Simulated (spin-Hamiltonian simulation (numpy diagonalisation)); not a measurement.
# Repolarisation of muonium (699 MHz)

Computed from the exact levels of a muon and an electron spin that couple to one another. The muon's hyperfine coupling is 699 MHz, the same in all directions. In the right-hand plot larger points have a larger amplitude, and those under 0.02 are left out.

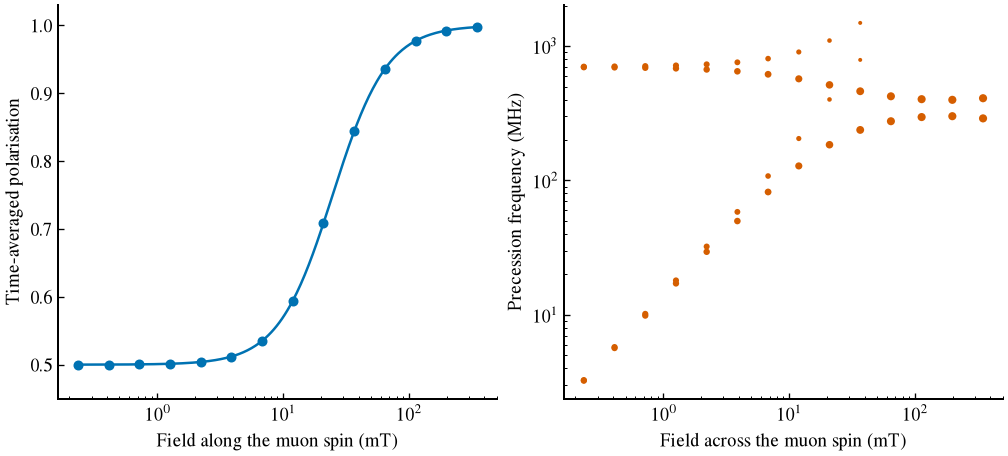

At low field half of the polarisation is lost to oscillations between muon and electron. A field along the spin restores it: P = 1/2 + x²/(2(1 + x²)) with x = B/B₀ (the line). B₀ is the hyperfine coupling over the summed gyromagnetic ratios, 24.8 mT here, and there P is 0.75. At 349.5 mT across the spin two frequencies remain, 289.73 and 409.27 MHz; their sum is the hyperfine coupling.
